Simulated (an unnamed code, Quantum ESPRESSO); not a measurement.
# Evanescent states of BeSe, zinc blende type, lattice constant set to 4.973 Å, part 2 of 3

Aim: how fast states decay in the gap of BeSe, zinc blende type, lattice constant set to 4.973 Å.

Quantum ESPRESSO 7.5; plane-wave DFT, PBE, GBRV ultrasoft pseudopotentials; cross-check by the unnamed code with PAW datasets.

So far. Step 2 (Self-consistent run): The run needed 8 iterations to bring the estimated error under 1e-09 Ry.

The structure was built from a prototype and need not be the compound's stable phase.

### 3. Complex band structure

Level of this step: complex band structure by pwcond; plane-wave DFT, PBE, GBRV ultrasoft pseudopotentials (Quantum ESPRESSO).

ikind = 0 solves one period of the crystal for all kz, real and complex, at each energy and k across. ewind and epsproj trim the two-dimensional plane-wave basis; nz1 sets the subslabs.

cbs.in reads:

```
&inputcond
  outdir = './out'
  prefixl = 'scf'
  band_file = 'cbs'
  ikind = 0
  ewind = 4.0
  epsproj = 1e-05
  nz1 = 7
  energy0 = 4.48
  denergy = -0.16
/
4
  0.00000000 0.00000000 1.00000000
  0.50000000 0.00000000 1.00000000
  0.50000000 0.50000000 1.00000000
  0.25000000 0.00000000 1.00000000
41
```

On the command line:

```bash
$ OMP_NUM_THREADS=1 mpirun -n 2 pwcond.x -in cbs.in > cbs.out
```

Log:

```text
[banner, memory and clock lines left out]
Program PWCOND v.7.5 starts

          URL

     ./out/scf.save/

     IMPORTANT: XC functional enforced from input :
     Exchange-correlation= PBE
                           (   1   4   3   4   0   0   0)
     Any further DFT definition will be discarded
     Please, verify this is what you really want

     Reading collected, re-writing distributed wavefunctions

===== INPUT FILE containing the left lead =====

     GEOMETRY:

     lattice parameter (alat)  =       6.6451  a.u.
     the volume                =     414.9750 (a.u.)^3
     the cross section         =      44.1575 (a.u.)^2
     l of the unit cell        =       1.4142 (alat)
     number of atoms/cell      =            4
     number of atomic types    =            2

     crystal axes: (cart. coord. in units of alat)
               a(1) = (  1.0000  0.0000  0.0000 )
               a(2) = (  0.0000  1.0000  0.0000 )
               a(3) = (  0.0000  0.0000  1.4142 )

   Cartesian axes

     site n.     atom                  positions (alat units)
          1        Be     tau(  1)=(  0.0000  0.0000  1.4142  )
          2        Se     tau(  2)=(  0.5000  0.0000  0.3536  )
          3        Be     tau(  3)=(  0.5000  0.5000  0.7071  )
          4        Se     tau(  4)=(  0.0000  0.5000  1.0607  )

     nr1s                      =           27
     nr2s                      =           27
     nr3s                      =           40
     nr1sx                     =           27
     nr2sx                     =           27
     nr3sx                     =           40
     nr1                       =           30
     nr2                       =           30
     nr3                       =           45
     nr1x                      =           30
     nr2x                      =           30
     nr3x                      =           45

 _______________________________
  Radii of nonlocal spheres:

     type       ibeta     ang. mom.          radius (alat units)
       Be         1         0                    0.2433
       Be         2         0                    0.2433
       Be         3         0                    0.2433
       Be         4         1                    0.2433
       Be         5         1                    0.2433
       Be         6         2                    0.2433
       Se         1         0                    0.2721
       Se         2         0                    0.2721
       Se         3         1                    0.2721
       Se         4         1                    0.2721
       Se         5         2                    0.2721
       Se         6         2                    0.2721
----- General information -----

----- Complex band structure calculation -----

     nrx                       =           27
     nry                       =           27
     nz1                       =            7

     energy0               =         4.5E+00
     denergy               =        -1.6E-01
     nenergy               =         41
     ecut2d                =         4.0E+01
     ewind                 =         4.0E+00
     epsproj               =         1.0E-05

     number of k_|| points=    4
                       cryst. coord.
        k(    1) = (   0.0000000   0.0000000), wk =   0.2500000
        k(    2) = (   0.5000000   0.0000000), wk =   0.2500000
        k(    3) = (   0.5000000   0.5000000), wk =   0.2500000
        k(    4) = (   0.2500000   0.0000000), wk =   0.2500000
----- Information about left lead -----

     nocros                   =           14
     noins                    =           50
     norb                     =           78
     norbf                    =           78
     nrz                      =           40

      iorb      type   ibeta   ang. mom.   m       position (alat)
        1        1       1        0        1   taunew(   1)=(  0.0000  0.0000  0.0000)
        2        1       2        0        1   taunew(   2)=(  0.0000  0.0000  0.0000)
        3        1       3        0        1   taunew(   3)=(  0.0000  0.0000  0.0000)
        4        1       4        1        1   taunew(   4)=(  0.0000  0.0000  0.0000)
        5        1       4        1        2   taunew(   5)=(  0.0000  0.0000  0.0000)
        6        1       4        1        3   taunew(   6)=(  0.0000  0.0000  0.0000)
        7        1       5        1        1   taunew(   7)=(  0.0000  0.0000  0.0000)
        8        1       5        1        2   taunew(   8)=(  0.0000  0.0000  0.0000)
        9        1       5        1        3   taunew(   9)=(  0.0000  0.0000  0.0000)
       10        1       6        2        1   taunew(  10)=(  0.0000  0.0000  0.0000)
       11        1       6        2        2   taunew(  11)=(  0.0000  0.0000  0.0000)
       12        1       6        2        3   taunew(  12)=(  0.0000  0.0000  0.0000)
       13        1       6        2        4   taunew(  13)=(  0.0000  0.0000  0.0000)
       14        1       6        2        5   taunew(  14)=(  0.0000  0.0000  0.0000)
       15        2       1        0        1   taunew(  15)=(  0.5000  0.0000  0.3536)
       16        2       2        0        1   taunew(  16)=(  0.5000  0.0000  0.3536)
       17        2       3        1        1   taunew(  17)=(  0.5000  0.0000  0.3536)
       18        2       3        1        2   taunew(  18)=(  0.5000  0.0000  0.3536)
       19        2       3        1        3   taunew(  19)=(  0.5000  0.0000  0.3536)
       20        2       4        1        1   taunew(  20)=(  0.5000  0.0000  0.3536)
       21        2       4        1        2   taunew(  21)=(  0.5000  0.0000  0.3536)
       22        2       4        1        3   taunew(  22)=(  0.5000  0.0000  0.3536)
       23        2       5        2        1   taunew(  23)=(  0.5000  0.0000  0.3536)
       24        2       5        2        2   taunew(  24)=(  0.5000  0.0000  0.3536)
       25        2       5        2        3   taunew(  25)=(  0.5000  0.0000  0.3536)
       26        2       5        2        4   taunew(  26)=(  0.5000  0.0000  0.3536)
       27        2       5        2        5   taunew(  27)=(  0.5000  0.0000  0.3536)
       28        2       6        2        1   taunew(  28)=(  0.5000  0.0000  0.3536)
       29        2       6        2        2   taunew(  29)=(  0.5000  0.0000  0.3536)
       30        2       6        2        3   taunew(  30)=(  0.5000  0.0000  0.3536)
       31        2       6        2        4   taunew(  31)=(  0.5000  0.0000  0.3536)
       32        2       6        2        5   taunew(  32)=(  0.5000  0.0000  0.3536)
       33        1       1        0        1   taunew(  33)=(  0.5000  0.5000  0.7071)
[...]
58        2       5        2        4   taunew(  58)=(  0.0000  0.5000  1.0607)
       59        2       5        2        5   taunew(  59)=(  0.0000  0.5000  1.0607)
       60        2       6        2        1   taunew(  60)=(  0.0000  0.5000  1.0607)
       61        2       6        2        2   taunew(  61)=(  0.0000  0.5000  1.0607)
       62        2       6        2        3   taunew(  62)=(  0.0000  0.5000  1.0607)
       63        2       6        2        4   taunew(  63)=(  0.0000  0.5000  1.0607)
       64        2       6        2        5   taunew(  64)=(  0.0000  0.5000  1.0607)
       65        1       1        0        1   taunew(  65)=(  0.0000  0.0000  1.4142)
       66        1       2        0        1   taunew(  66)=(  0.0000  0.0000  1.4142)
       67        1       3        0        1   taunew(  67)=(  0.0000  0.0000  1.4142)
       68        1       4        1        1   taunew(  68)=(  0.0000  0.0000  1.4142)
       69        1       4        1        2   taunew(  69)=(  0.0000  0.0000  1.4142)
       70        1       4        1        3   taunew(  70)=(  0.0000  0.0000  1.4142)
       71        1       5        1        1   taunew(  71)=(  0.0000  0.0000  1.4142)
       72        1       5        1        2   taunew(  72)=(  0.0000  0.0000  1.4142)
       73        1       5        1        3   taunew(  73)=(  0.0000  0.0000  1.4142)
       74        1       6        2        1   taunew(  74)=(  0.0000  0.0000  1.4142)
       75        1       6        2        2   taunew(  75)=(  0.0000  0.0000  1.4142)
       76        1       6        2        3   taunew(  76)=(  0.0000  0.0000  1.4142)
       77        1       6        2        4   taunew(  77)=(  0.0000  0.0000  1.4142)
       78        1       6        2        5   taunew(  78)=(  0.0000  0.0000  1.4142)
    k slab    z(k)  z(k+1)     crossing(iorb=1,norb)
    1   0.0000 0.0354 0.0354   111111111111110000000000000000000000000000000000000000000000000000000000000000
    2   0.0354 0.0707 0.0354   111111111111110000000000000000000000000000000000000000000000000000000000000000
    3   0.0707 0.1061 0.0354   111111111111111111111111111111110000000000000000000000000000000000000000000000
    4   0.1061 0.1414 0.0354   111111111111111111111111111111110000000000000000000000000000000000000000000000
    5   0.1414 0.1768 0.0354   111111111111111111111111111111110000000000000000000000000000000000000000000000
    6   0.1768 0.2121 0.0354   111111111111111111111111111111110000000000000000000000000000000000000000000000
    7   0.2121 0.2475 0.0354   111111111111111111111111111111110000000000000000000000000000000000000000000000
    8   0.2475 0.2828 0.0354   000000000000001111111111111111110000000000000000000000000000000000000000000000
    9   0.2828 0.3182 0.0354   000000000000001111111111111111110000000000000000000000000000000000000000000000
   10   0.3182 0.3536 0.0354   000000000000001111111111111111110000000000000000000000000000000000000000000000
   11   0.3536 0.3889 0.0354   000000000000001111111111111111110000000000000000000000000000000000000000000000
   12   0.3889 0.4243 0.0354   000000000000001111111111111111110000000000000000000000000000000000000000000000
   13   0.4243 0.4596 0.0354   000000000000001111111111111111110000000000000000000000000000000000000000000000
   14   0.4596 0.4950 0.0354   000000000000001111111111111111111111111111111100000000000000000000000000000000
   15   0.4950 0.5303 0.0354   000000000000001111111111111111111111111111111100000000000000000000000000000000
   16   0.5303 0.5657 0.0354   000000000000001111111111111111111111111111111100000000000000000000000000000000
   17   0.5657 0.6010 0.0354   000000000000001111111111111111111111111111111100000000000000000000000000000000
   18   0.6010 0.6364 0.0354   000000000000001111111111111111111111111111111100000000000000000000000000000000
   19   0.6364 0.6718 0.0354   000000000000000000000000000000001111111111111100000000000000000000000000000000
   20   0.6718 0.7071 0.0354   000000000000000000000000000000001111111111111100000000000000000000000000000000
   21   0.7071 0.7425 0.0354   000000000000000000000000000000001111111111111100000000000000000000000000000000
   22   0.7425 0.7778 0.0354   000000000000000000000000000000001111111111111100000000000000000000000000000000
   23   0.7778 0.8132 0.0354   000000000000000000000000000000001111111111111111111111111111111100000000000000
   24   0.8132 0.8485 0.0354   000000000000000000000000000000001111111111111111111111111111111100000000000000
   25   0.8485 0.8839 0.0354   000000000000000000000000000000001111111111111111111111111111111100000000000000
   26   0.8839 0.9192 0.0354   000000000000000000000000000000001111111111111111111111111111111100000000000000
   27   0.9192 0.9546 0.0354   000000000000000000000000000000001111111111111111111111111111111100000000000000
   28   0.9546 0.9899 0.0354   000000000000000000000000000000000000000000000011111111111111111100000000000000
   29   0.9899 1.0253 0.0354   000000000000000000000000000000000000000000000011111111111111111100000000000000
   30   1.0253 1.0607 0.0354   000000000000000000000000000000000000000000000011111111111111111100000000000000
   31   1.0607 1.0960 0.0354   000000000000000000000000000000000000000000000011111111111111111100000000000000
   32   1.0960 1.1314 0.0354   000000000000000000000000000000000000000000000011111111111111111100000000000000
   33   1.1314 1.1667 0.0354   000000000000000000000000000000000000000000000011111111111111111100000000000000
   34   1.1667 1.2021 0.0354   000000000000000000000000000000000000000000000011111111111111111111111111111111
   35   1.2021 1.2374 0.0354   000000000000000000000000000000000000000000000011111111111111111111111111111111
   36   1.2374 1.2728 0.0354   000000000000000000000000000000000000000000000011111111111111111111111111111111
   37   1.2728 1.3081 0.0354   000000000000000000000000000000000000000000000011111111111111111111111111111111
   38   1.3081 1.3435 0.0354   000000000000000000000000000000000000000000000011111111111111111111111111111111
   39   1.3435 1.3789 0.0354   000000000000000000000000000000000000000000000000000000000000000011111111111111
   40   1.3789 1.4142 0.0354   000000000000000000000000000000000000000000000000000000000000000011111111111111
 ngper, shell number =          137          22
 ngper, n2d =          137         118
---  E-Ef =    4.4800000  k =    0.0000000   0.0000000
---  ie =          1  ik =          1
 Nchannels of the left tip =            2
 Right moving states:
   k1(2pi/a)   k2(2pi/a)   E-Ef (eV)
   0.2344281   0.0000000   4.4800000
  -0.2470166  -0.0000000   4.4800000
 Left moving states:
   k1(2pi/a)   k2(2pi/a)   E-Ef (eV)
  -0.2344284   0.0000000   4.4800000
   0.2470174  -0.0000000   4.4800000

---  E-Ef =    4.3200000  k =    0.0000000   0.0000000
---  ie =          2  ik =          1
 Nchannels of the left tip =            2
 Right moving states:
   k1(2pi/a)   k2(2pi/a)   E-Ef (eV)
   0.1751706   0.0000000   4.3200000
  -0.3033472  -0.0000000   4.3200000
 Left moving states:
   k1(2pi/a)   k2(2pi/a)   E-Ef (eV)
  -0.1751710   0.0000000   4.3200000
   0.3033481  -0.0000000   4.3200000
[... further energies and points left out ...]
---  E-Ef =   -1.7600000  k =    0.2500000   0.0000000
---  ie =         40  ik =          4
 Nchannels of the left tip =            2
 Right moving states:
   k1(2pi/a)   k2(2pi/a)   E-Ef (eV)
   0.4520588  -0.0000000  -1.7600000
   0.4730336  -0.0000000  -1.7600000
 Left moving states:
   k1(2pi/a)   k2(2pi/a)   E-Ef (eV)
  -0.4520588   0.0000000  -1.7600000
  -0.4730372  -0.0000000  -1.7600000

---  E-Ef =   -1.9200000  k =    0.2500000   0.0000000
---  ie =         41  ik =          4
 Nchannels of the left tip =            2
 Right moving states:
   k1(2pi/a)   k2(2pi/a)   E-Ef (eV)
   0.4003106  -0.0000000  -1.9200000
   0.4496609  -0.0000000  -1.9200000
 Left moving states:
   k1(2pi/a)   k2(2pi/a)   E-Ef (eV)
  -0.4003106   0.0000000  -1.9200000
  -0.4496645  -0.0000000  -1.9200000

Note: The following floating-point exceptions are signalling: IEEE_UNDERFLOW_FLAG
Note: The following floating-point exceptions are signalling: IEEE_UNDERFLOW_FLAG
```

Numbers from this step:

- peak of the smallest κ at the zone centre: 0.275 Å⁻¹
- energy of the peak at the zone centre: 1.92 eV
- peak of the smallest κ at (1/4, 0): 0.33 Å⁻¹

K across = (0, 0) in the cell's reciprocal vectors; values within 0.0025 1/Å of each other count once, columns are sorted by size at each energy, a dash where no further value was kept. Im kz of the slowest decaying states against energy, zero at the highest filled level of the SCF mesh:

```
energy (eV)  decay 1 (Å⁻¹)  decay 2 (Å⁻¹)  decay 3 (Å⁻¹)
      -1.92          0.863           1.84           1.85
      -1.60           0.83           1.73           1.81
      -1.12          0.781           1.60           1.78
      -0.80          0.746           1.52           1.76
      -0.48           0.71           1.46           1.74
       0.00           0.01          0.014          0.652
       0.32          0.141          0.177           0.61
       0.64          0.191          0.237          0.565
       1.12          0.237          0.289          0.488
       1.44          0.257           0.31          0.427
       1.92          0.275          0.306          0.326
       2.24          0.172          0.282          0.329
       2.56          0.284          0.327          0.758
       3.04           0.28          0.315          0.607
       3.36          0.273            0.3          0.493
       3.68          0.262          0.279          0.364
       4.16          0.233          0.238           1.40
       4.48          0.188          0.219           1.37
```

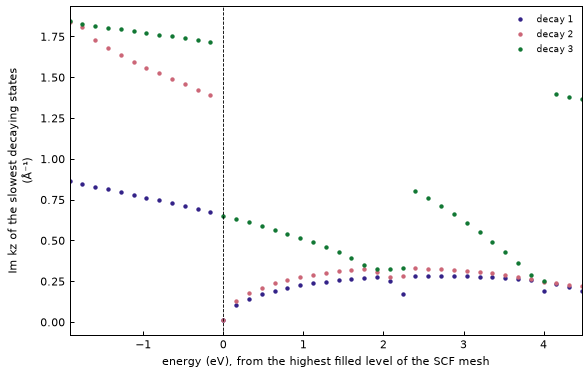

Im kz of the slowest decaying states against energy.

K across = (0, 0) in the cell's reciprocal vectors. Re kz of states that move upwards against energy, zero at the highest filled level of the SCF mesh:

```
energy (eV)  channel 1 (Å⁻¹)  channel 2 (Å⁻¹)  channel 3 (Å⁻¹)
     -1.440           -0.502           -0.502           -0.361
     -0.960           -0.377           -0.377           -0.280
     -0.480           -0.246           -0.246           -0.188
      0.000                -                -                -
      0.480                -                -                -
      0.960                -                -                -
      1.440                -                -                -
      1.920                -                -                -
      2.560            0.202                -                -
      3.040            0.408                -                -
      3.520            0.577                -                -
      4.000           -0.511                -                -
```

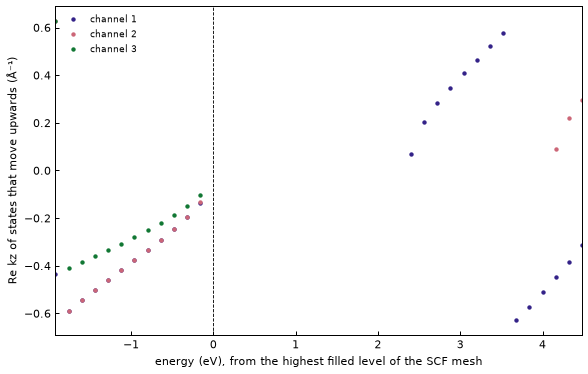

Re kz of states that move upwards, plotted against energy.

K across = (1/2, 0) in the cell's reciprocal vectors; values within 0.0025 1/Å of each other count once, columns are sorted by size at each energy, a dash where no further value was kept. Table of Im kz of the slowest decaying states by energy, zero at the highest filled level of the SCF mesh:

```
energy (eV)  decay 1 (Å⁻¹)  decay 2 (Å⁻¹)  decay 3 (Å⁻¹)
      -1.92          0.707           1.46           2.26
      -1.44          0.378           1.40              -
      -0.96          0.144          0.497           1.35
      -0.48          0.226          0.639           1.30
       0.00          0.274          0.692           1.24
       0.48          0.304          0.712           1.19
       0.96          0.324          0.716           1.12
       1.60          0.336          0.703           1.04
       2.08          0.335          0.683          0.971
       2.56          0.326          0.656          0.899
       3.04          0.308          0.623           0.82
       3.52          0.278          0.581          0.732
       4.00           0.23          0.532          0.631
       4.48          0.141          0.472          0.504
```

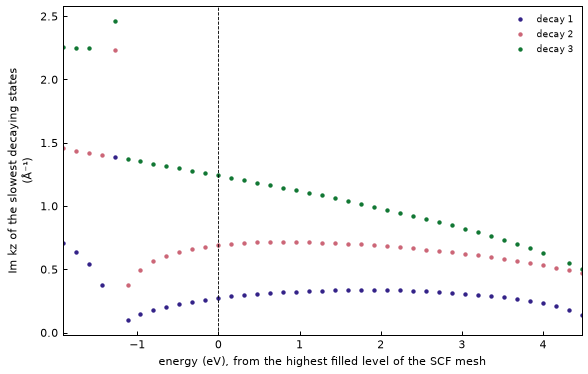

Im kz of the slowest decaying states against energy.

K across = (1/2, 1/2) in the cell's reciprocal vectors; values within 0.0025 1/Å of each other count once, columns are sorted by size at each energy, a dash where no further value was kept. Im kz of the slowest decaying states against energy, zero at the highest filled level of the SCF mesh:

```
energy (eV)  decay 1 (Å⁻¹)  decay 2 (Å⁻¹)  decay 3 (Å⁻¹)
     -1.440          0.345          0.391           2.12
     -0.960          0.352          0.415           2.09
     -0.480          0.348          0.428           2.06
      0.000          0.335          0.432           2.04
      0.480          0.313          0.428           2.01
      0.960           0.28          0.417           1.98
      1.440          0.236            0.4           1.95
      1.920           0.17          0.375           1.92
      2.560          0.329           1.88           1.99
      3.040          0.281           1.85           1.96
      3.520          0.216           1.81           1.92
      4.000          0.102           1.78           1.89
```

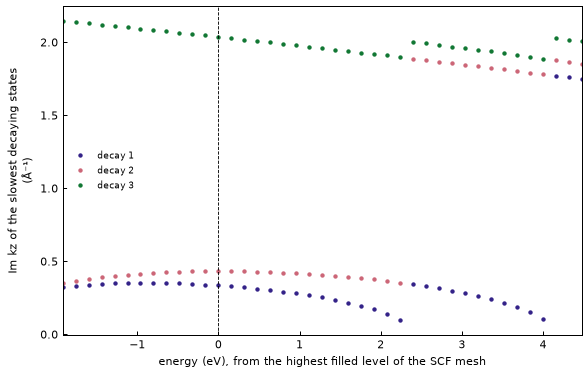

Im kz of the slowest decaying states, plotted against energy.

K across = (1/4, 0) in the cell's reciprocal vectors; values within 0.0025 1/Å of each other count once, columns are sorted by size at each energy, a dash where no further value was kept. The Im kz of the slowest decaying states by energy, zero at the highest filled level of the SCF mesh:

```
energy (eV)  decay 1 (Å⁻¹)  decay 2 (Å⁻¹)  decay 3 (Å⁻¹)
      -1.92          0.108           1.15           1.46
      -1.44           0.04           1.10           1.42
      -0.96           1.04           1.37           1.67
      -0.48          0.141          0.983           1.33
       0.00          0.226          0.923           1.28
       0.48          0.276          0.348          0.859
       0.96          0.306          0.418          0.792
       1.60          0.326          0.473          0.693
       2.08           0.33          0.498          0.608
       2.56          0.324           0.51          0.984
       3.04           0.31          0.383          0.513
       3.52           0.17          0.283          0.504
       4.00          0.242          0.479          0.793
       4.48          0.168          0.429          0.733
```

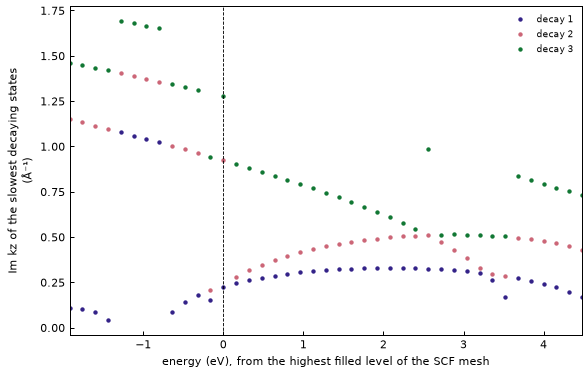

Im kz of the slowest decaying states, plotted against energy.

(Part 2 of 3 ends here.)

[Logs are printed without paths, hosts, clocks, repeated set-up lines and the standing remarks that a program may print on its own settings, such as how far it seeks lower states.]

[Hosts, paths, dates, database ids (printed as entryN), source tags and the programs' standing remarks are cut or masked in the printed files.]

[Maps of the electrostatic potential energy from the unnamed code leave out the sawtooth potential of an applied field or a dipole correction, so their vacuum need not be flat; planar profiles and work functions include it.]
